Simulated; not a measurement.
**Run report: CH7BSSi, single-point calculation**

System: CH7BSSi.
Method: RKS HSE06/def2-TZVPPP.

The geometry comes from this level: PBE0-D4/def2-TZVP.

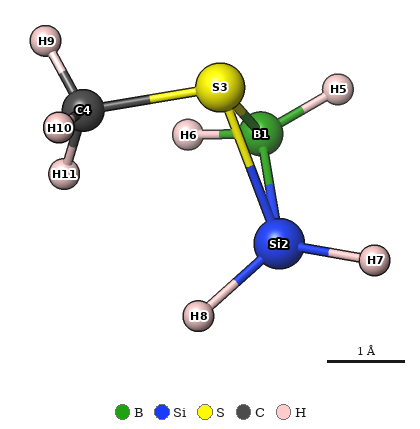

**Figure 1.** The structure (ball-and-stick view, seen at a tilt; atoms are numbered from 1 in the order of the input).

## Outcome

| quantity | value |
| --- | --- |
| outcome | refused by the program |
| hardware | 2 threads of Arm Neoverse V2, 23 GiB of memory available, shared host |

## What went wrong

The input was spoiled on purpose: basis. The program refused the input: “[file] can't be read: No such file or directory (os error 2)”

## The input
```yaml
crystal:
  periodic: [false, false, false]
  atoms:
    - {symbol: B, position_ang: [-0.805066, 1.305454, 0.078181]}
    - {symbol: Si, position_ang: [0.472996, 0.792116, -1.320624]}
    - {symbol: S, position_ang: [0.738447, 0.278032, 0.837789]}
    - {symbol: C, position_ang: [0.109692, -1.416939, 0.869902]}
    - {symbol: H, position_ang: [-0.718892, 2.439306, 0.451940]}
    - {symbol: H, position_ang: [-1.822585, 0.691359, 0.212202]}
    - {symbol: H, position_ang: [1.642891, 1.608976, -1.730219]}
    - {symbol: H, position_ang: [0.498179, -0.509415, -2.037805]}
    - {symbol: H, position_ang: [-0.369977, -1.574651, 1.835470]}
    - {symbol: H, position_ang: [0.941304, -2.109433, 0.747686]}
    - {symbol: H, position_ang: [-0.621589, -1.561806, 0.076178]}
basis:
  gaussian: {orbitals: def2-TZVPPP}
hamiltonian: {xc: {name: HSE06}}
output: {forces: true}
```

Command:
```bash
dft run in.yaml --threads 2 --pin off --events-out ev --progress --plain --max-ram 4352MiB
```

## Log
```
Error: [file] can't be read: No such file or directory (os error 2)
```

The run behind this (11 atoms in its input) lasted 0.05 s of wall time on 2 threads of Arm Neoverse V2. The machine was shared with other jobs. The program was a development build.
